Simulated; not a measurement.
**How methods differ on GeH3 (SMILES [GeH3])**

The species is GeH3 (4 atoms), meant as a doublet with charge 0. SMILES: `[GeH3]`. Geometry: relaxed at PBE0-D4/def2-TZVP.

```xyz
4

Ge    0.2146   -0.1259   -0.2494
H     1.0550    0.1096    1.0183
H    -0.8828   -1.1759   -0.0001
H    -0.3868    1.1922   -0.7688
```

Quantity: the electronic atomisation energy, in eV. The values are calculated. Electronic energies at fixed atoms, without zero-point motion or spin-orbit coupling.

```
          level                    kind  program  value (eV)  less FCI/STO-3G  CPU time (all runs)
    UPBE/STO-3G                     GGA  unnamed       14.06            +2.01                7.1 s
U-r2SCAN/STO-3G                meta-GGA  unnamed       14.14            +2.09                 25 s
  UBHLYP/STO-3G           global hybrid  unnamed       13.74            +1.69                2.6 s
   UPBE0/STO-3G           global hybrid  unnamed       13.85            +1.80                5.1 s
  UHSE06/STO-3G  range-separated hybrid  unnamed       13.86            +1.81                7.9 s
UCCSD(T)/STO-3G   coupled cluster or CI  unnamed       12.04            -0.01                0.4 s
   UCCSD/STO-3G   coupled cluster or CI  unnamed       12.03            -0.02               0.38 s
     FCI/STO-3G      exact in the basis  unnamed       12.05             0.00               0.74 s
```

FCI/STO-3G is exact within its basis and frozen core, so for wave-function methods in that basis the difference is their error; functionals converge differently with the basis, so for them it is only a difference. All-electron rows without a relativistic Hamiltonian named are non-relativistic. The values span 12.03 to 14.14 eV. Spin contamination of the reference (⟨S²⟩ at least 0.1 too high) touches UPBE/STO-3G, U-r2SCAN/STO-3G, UPBE0/STO-3G, UHSE06/STO-3G. All rows use very small basis sets, so even the best lies far from the true value. In the correlated wave-function rows the outer d shell of Ge is correlated, in sets not made for it. Times are those of the runs behind each value, whatever else they computed, on shared processors: orders of magnitude only.

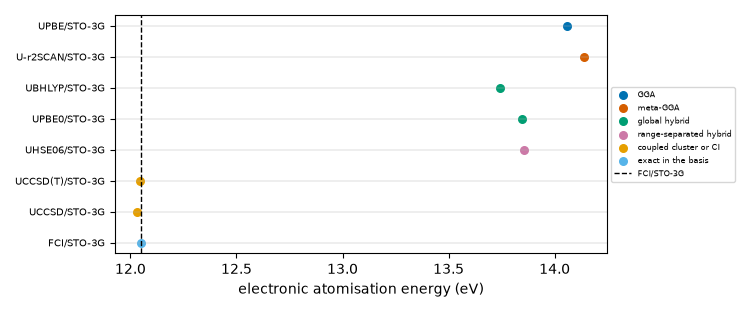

The values of the table, level by level.

Cost: 22 timed runs behind this needed 0.02 to 20 s of wall time each (median 0.48 s), on one thread of Arm Neoverse V1. Launch command of the longest: `dft run input.yaml --threads 1 --pin off --max-ram 2610MiB --events-out events.jsonl --progress --plain --runs-dir runs`. The hosts were shared with other jobs. The program was a development build.
